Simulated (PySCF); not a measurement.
# Run report: C₇H₁₉NSi, NMR shielding calculation

The run: NMR shielding calculation of C₇H₁₉NSi. Method and program: GIAO PBE0/pcSseg-1 NMR shielding, non-relativistic, IEF-PCM cyclohexane (PySCF 2.14.0).

The geometry comes from this level: PBE0-D3(BJ)/def2-SVP. It belongs to a series of runs on one base structure; here: solvent cyclohexane. Figures and captions count atoms from 1; the log counts them from 0 in places.

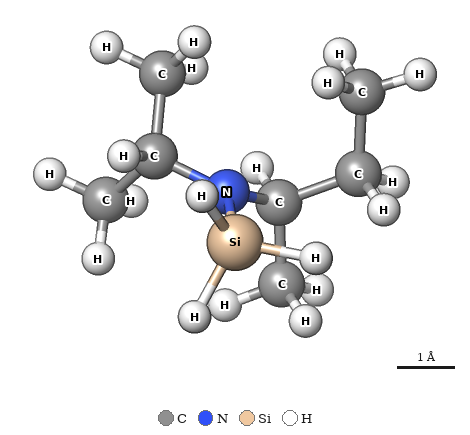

Fig. 1: The input geometry (ball-and-stick view, seen on its broad side). Bond lengths as drawn: C–C 1.52 to 1.53 Å, C–H 1.10 to 1.11 Å, C–N 1.46 Å, H–Si 1.49 to 1.50 Å and N–Si 1.74 Å.

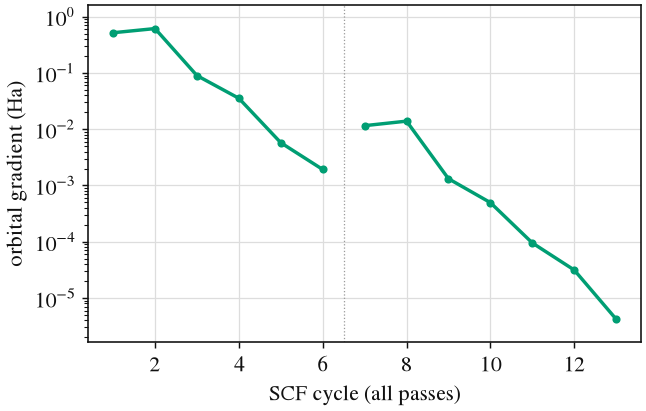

Fig. 2: Convergence of the self-consistent field: orbital gradient against the SCF cycle. The dotted line marks the change from a coarse to the final integration grid. The first 6 cycles use a coarse grid, the final grid takes over at cycle 7, and the field converges after 13 cycles in all.

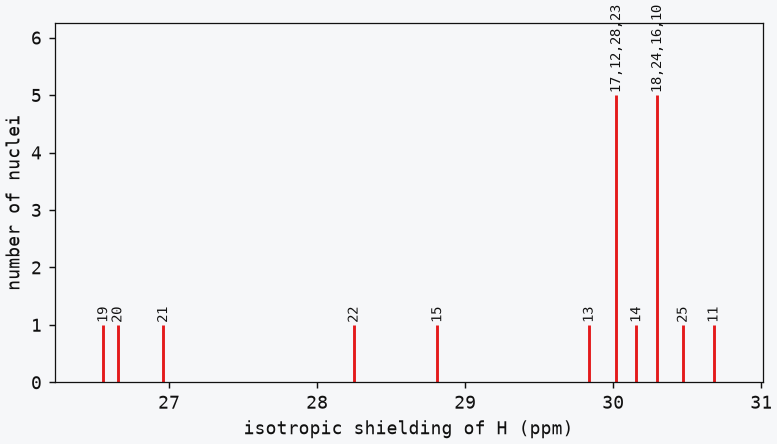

Fig. 3: Isotropic shieldings of the hydrogen nuclei in this fixed geometry, labelled by atom number; shielding grows to the right, so chemical shift grows to the left. The least shielded is H19 (26.6 ppm), the most shielded H11 (30.7 ppm).

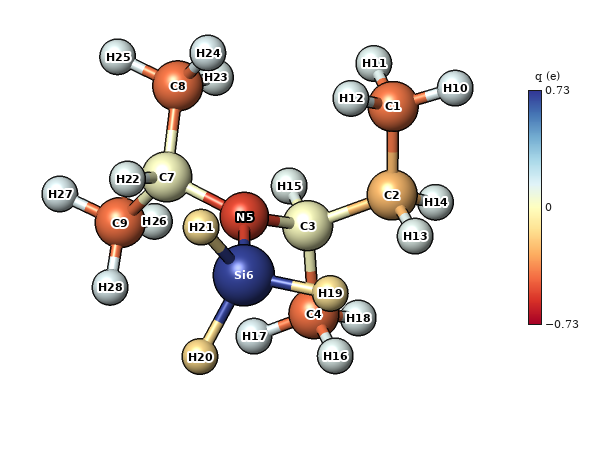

Fig. 4: IAO charges, as the colour of each atom (ball-and-stick view, seen on its broad side; atoms are numbered from 1 in the order of the input). By element: C −0.42 to +0.02, N −0.52, Si +0.69 and H −0.16 to +0.14 e.

The input and output of the run follow.

Input file:
```
{"job": {"kind": "nmr", "xc": "PBE0", "basis": "pcSseg-1", "solvent": "cyclohexane", "pop": true}, "charge": 0, "multiplicity": 1}
C      1.137446    -0.444276    -2.176816
C      1.930250    -0.115705    -0.925561
C      1.120277    -0.173329     0.375377
C      2.019162     0.110548     1.578030
N     -0.061499     0.686950     0.338795
Si     0.051284     2.422614     0.339213
C     -1.346806     0.104645     0.728918
C     -1.827395    -0.962878    -0.250217
C     -1.368635    -0.405884     2.169639
H      1.767289    -0.379167    -3.076663
H      0.721327    -1.463489    -2.133937
H      0.294821     0.251967    -2.299434
H      2.380079     0.887655    -1.021720
H      2.779601    -0.812667    -0.823356
H      0.753345    -1.210205     0.471437
H      2.455195     1.121605     1.508619
H      1.455820     0.053517     2.519972
H      2.855132    -0.603654     1.630539
H      1.278920     2.851420    -0.394852
H      0.108215     3.056698     1.702142
H     -1.162821     2.969727    -0.341468
H     -2.079696     0.930344     0.672876
H     -1.163448    -1.841390    -0.252754
H     -1.865694    -0.562843    -1.273170
H     -2.833959    -1.313606     0.024940
H     -0.686028    -1.260009     2.304072
H     -2.378173    -0.744629     2.449529
H     -1.066802     0.386204     2.871483
```

The first line tells a small driver script what to run in PySCF; the rest is the geometry in Å.

Command:
```bash
OMP_NUM_THREADS=1 python <driver script> task.json out
```

Log:
```
coarse grid: 22072 points
cycle   1  E = -621.7255510595  dE =  5.211e-01  |g| = 5.182e-01  |ddm| = 4.443e+00
cycle   2  E = -621.7017480468  dE =  2.380e-02  |g| = 6.144e-01  |ddm| = 1.075e+00
cycle   3  E = -621.7947459157  dE = -9.300e-02  |g| = 8.978e-02  |ddm| = 6.721e-01
cycle   4  E = -621.7962254778  dE = -1.480e-03  |g| = 3.544e-02  |ddm| = 1.143e-01
cycle   5  E = -621.7964980004  dE = -2.725e-04  |g| = 5.758e-03  |ddm| = 3.612e-02
cycle   6  E = -621.7965040314  dE = -6.031e-06  |g| = 1.925e-03  |ddm| = 6.542e-03
final grid: 203448 points
cycle   7  E = -621.8526164240  dE = -9.888e-05  |g| = 1.156e-02  |ddm| = 5.459e-02
cycle   8  E = -621.8526008940  dE =  1.553e-05  |g| = 1.391e-02  |ddm| = 2.419e-02
cycle   9  E = -621.8526511993  dE = -5.031e-05  |g| = 1.319e-03  |ddm| = 1.428e-02
cycle  10  E = -621.8526515409  dE = -3.416e-07  |g| = 4.960e-04  |ddm| = 1.799e-03
cycle  11  E = -621.8526515907  dE = -4.978e-08  |g| = 9.530e-05  |ddm| = 4.640e-04
cycle  12  E = -621.8526515925  dE = -1.750e-09  |g| = 3.146e-05  |ddm| = 1.094e-04
cycle  13  E = -621.8526515927  dE = -2.137e-10  |g| = 4.214e-06  |ddm| = 2.416e-05
converged SCF energy = -621.8526515927

GIAO shielding tensors (ppm)
atom      isotropic    diamagn.    paramagn.     s11        s22        s33       span
  0 C      170.793     247.860     -77.067    159.594    170.883    181.903     22.309
  1 C      153.992     248.176     -94.184    136.293    153.559    172.125     35.833
  2 C      136.061     244.089    -108.028    113.345    144.008    150.829     37.484
  3 C      157.727     248.217     -90.490    138.496    150.684    184.000     45.504
  4 N      221.376     330.960    -109.584    187.153    222.604    254.371     67.218
  5 Si     415.570     882.391    -466.820    362.538    398.546    485.627    123.089
  6 C      132.111     241.298    -109.186    110.476    124.775    161.084     50.608
  7 C      161.487     249.306     -87.819    137.842    163.388    183.231     45.389
  8 C      161.791     249.112     -87.321    142.884    159.870    182.620     39.736
  9 H       30.334      28.290       2.044     25.462     27.308     38.232     12.771
 10 H       30.678      31.249      -0.571     26.298     29.445     36.292      9.993
 11 H       30.000      32.512      -2.512     25.626     30.810     33.563      7.936
 12 H       29.836      33.092      -3.256     25.969     29.321     34.218      8.249
 13 H       30.156      31.599      -1.442     24.656     29.593     36.220     11.564
 14 H       28.813      35.073      -6.260     25.721     29.797     30.920      5.200
 15 H       30.289      31.251      -0.962     26.931     28.898     35.038      8.106
 16 H       29.987      31.526      -1.539     25.023     29.929     35.009      9.986
 17 H       30.225      29.975       0.250     25.676     27.429     37.570     11.894
 18 H       26.556      31.445      -4.889     22.415     25.749     31.506      9.091
 19 H       26.652      30.319      -3.667     22.641     24.444     32.872     10.231
 20 H       26.961      30.946      -3.986     23.192     25.292     32.398      9.207
 21 H       28.248      33.219      -4.971     24.120     27.989     32.635      8.515
 22 H       30.035      32.633      -2.598     26.617     30.116     33.370      6.753
 23 H       30.275      32.078      -1.803     26.008     29.142     35.675      9.667
 24 H       30.471      30.319       0.152     25.540     28.104     37.769     12.229
 25 H       30.071      31.669      -1.598     26.433     30.007     33.773      7.340
 26 H       30.362      29.462       0.899     25.660     27.780     37.646     11.986
 27 H       30.009      30.998      -0.989     25.904     28.395     35.727      9.822
```

Summary:

- outcome: converged
- total energy: −621.852652 hartree
- HOMO: −6.16 eV
- LUMO: 0.97 eV
- dipole moment: 1.28 D
- isotropic shielding, C: 132.1 to 170.8 ppm
- isotropic shielding, N: 221.4 ppm
- isotropic shielding, Si: 415.6 ppm
- isotropic shielding, H: 26.6 to 30.7 ppm
- hardware: 1 CPU thread, shared host
- wall time: 3.1 min
- peak memory: 1.3 GiB

Hardware used: one thread of Intel Xeon at 2.5 GHz. The machine was shared with other jobs.
